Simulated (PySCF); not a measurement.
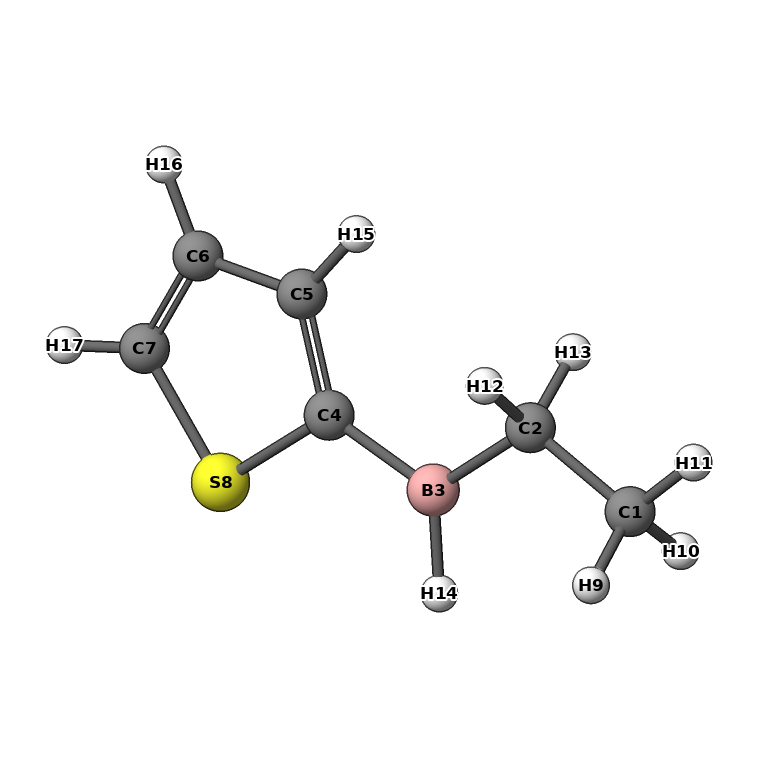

The questions are on isotropic NMR shieldings of the H atoms. Computed geometry: GFN2-xTB optimisation. No frequency run is at hand to confirm it as a minimum. Properties computed with GIAO PBE0/pcSseg-1 NMR shielding, non-relativistic, gas phase (PySCF 2.14.0).

Question: Which H atom is the most shielded (lowest chemical shift)?

Answer: H11 (30.40 ppm).

Question: Which H atom is the least shielded (highest chemical shift)?

Answer: H15 (23.64 ppm).

Question: How wide is the range of H shifts?

Answer: 6.76 ppm.

List the isotropic NMR shieldings of the H atoms.

```json
{"atom": "H9", "σ (ppm)": "30.29"}
{"atom": "H10", "σ (ppm)": "30.29"}
{"atom": "H11", "σ (ppm)": "30.40"}
{"atom": "H12", "σ (ppm)": "29.94"}
{"atom": "H13", "σ (ppm)": "29.94"}
{"atom": "H14", "σ (ppm)": "24.78"}
{"atom": "H15", "σ (ppm)": "23.64"}
{"atom": "H16", "σ (ppm)": "24.27"}
{"atom": "H17", "σ (ppm)": "23.77"}
```

The geometry is semi-empirical. Around B such bond lengths and angles can be off by a tenth of an ångström or more and by several degrees, and values that hang on the shape move with them.

Run time: the PBE0/pcSseg-1 NMR shielding run behind this (17 atoms in its input) took 52 s on one thread of Arm Neoverse N1, with a peak memory of 0.77 GiB. The host was shared with other jobs.
